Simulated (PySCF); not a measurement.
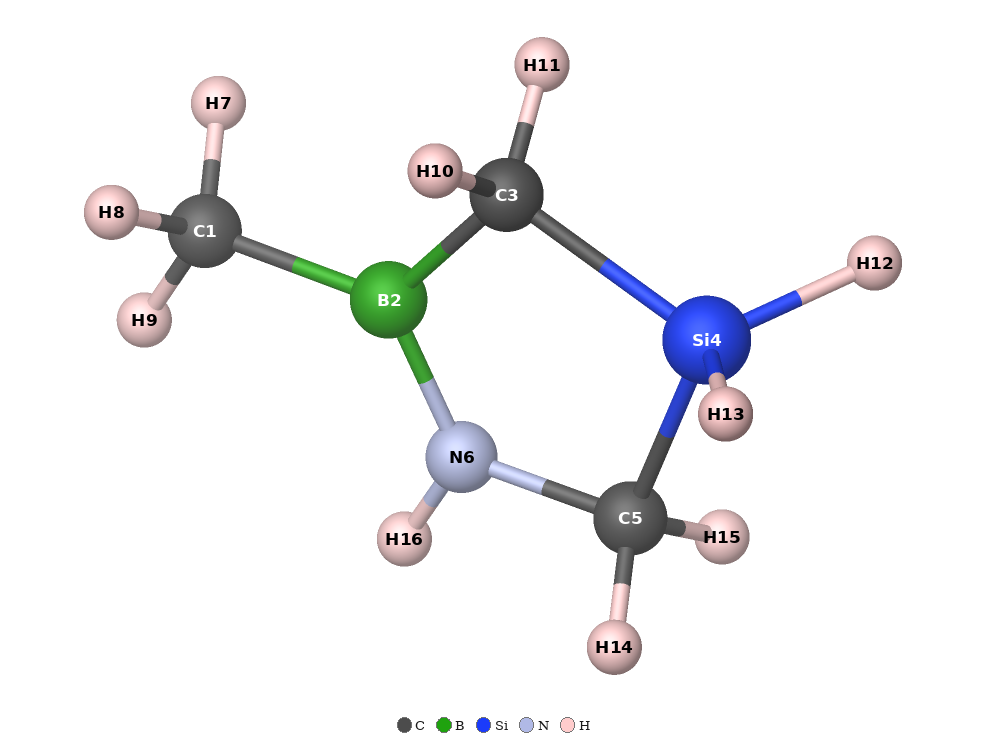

The geometry was computed by an optimisation with GFN2-xTB. No frequency run is at hand to confirm it as a minimum. Properties computed with B3LYP/pcJ-1 indirect spin-spin coupling, non-relativistic, gas phase (PySCF 2.14.0). Isotopes: 11B, 13C, 1H, 15N, 29Si.

Give the spin–spin coupling constants of these pairs, with the number of bonds between them: B2/H16, Si4/H11, Si4/H15, N6/H14, N6/H15, B2/H15, N6/H8.

```json
{"pair": "B2, H16", "bonds apart": "2", "J (Hz)": "4.5"}
{"pair": "Si4, H11", "bonds apart": "2", "J (Hz)": "5.7"}
{"pair": "Si4, H15", "bonds apart": "2", "J (Hz)": "3.7"}
{"pair": "N6, H14", "bonds apart": "2", "J (Hz)": "0.6"}
{"pair": "N6, H15", "bonds apart": "2", "J (Hz)": "0.6"}
{"pair": "B2, H15", "bonds apart": "3", "J (Hz)": "3.0"}
{"pair": "N6, H8", "bonds apart": "3", "J (Hz)": "−2.1"}
```

The geometry is semi-empirical. Around B, Si such bond lengths and angles can be off by a tenth of an ångström or more and by several degrees, and values that hang on the shape move with them.

The B3LYP/pcJ-1 indirect spin-spin coupling run behind this (16 atoms in its input) needed 83 s (wall time) on one thread of Arm Neoverse V1, with a peak memory of 1.2 GiB. The host was shared with other jobs.
